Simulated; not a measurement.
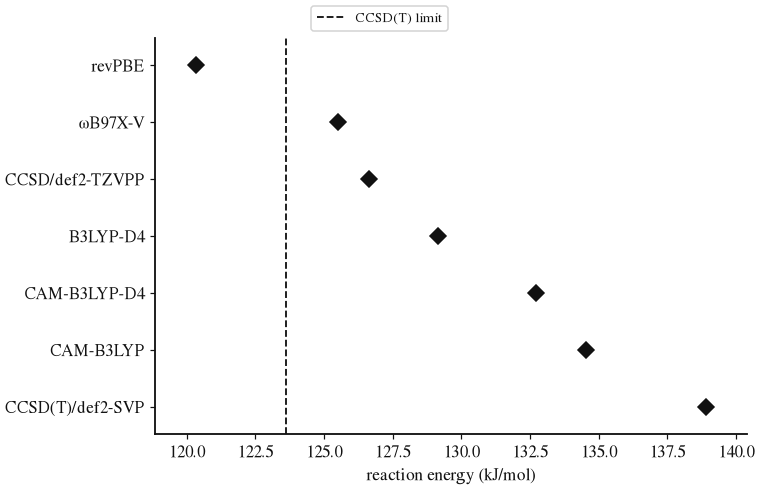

Electronic reaction energy of CH₅BO₂ (COBO) + CH₆Si (C[SiH3]) → CH₇BOSi (OBC[SiH3]) + CH₄O (CO) (SMILES in brackets) at several levels (functionals in def2-TZVPP unless a basis is named), isolated molecules at PBE0-D4 triple-zeta geometries, minima by their frequencies, no zero-point or thermal terms. The line is frozen-core CCSD(T) at the basis limit (MP2 extrapolated from triple and quadruple zeta, plus CCSD(T) less MP2 in a smaller set). No dispersion term is added to revPBE and CAM-B3LYP. The distance of CCSD/def2-TZVPP and CCSD(T)/def2-SVP to the limit includes basis error.

Q: What do zero-point energy and temperature add?

A: Zero-point change −0.7 kJ/mol; at 298.15 K and 1 bar the CCSD(T) limit plus thermal terms gives an enthalpy of reaction of 123.6 and a free energy of 119.6 kJ/mol (harmonic PBE0-D4 modes, ideal gas).

Q: Give the values.

A:
```tsv
level	kJ/mol	less CCSD(T) limit
revPBE	120.3	−3.3
ωB97X-V	125.5	1.9
CCSD/def2-TZVPP	126.6	3.0
B3LYP-D4	129.2	5.5
CAM-B3LYP-D4	132.7	9.1
CAM-B3LYP	134.5	10.9
CCSD(T)/def2-SVP	138.9	15.3
CCSD(T) limit	123.6	0.0
```

Known limits of this run: one conformer of each flexible molecule.
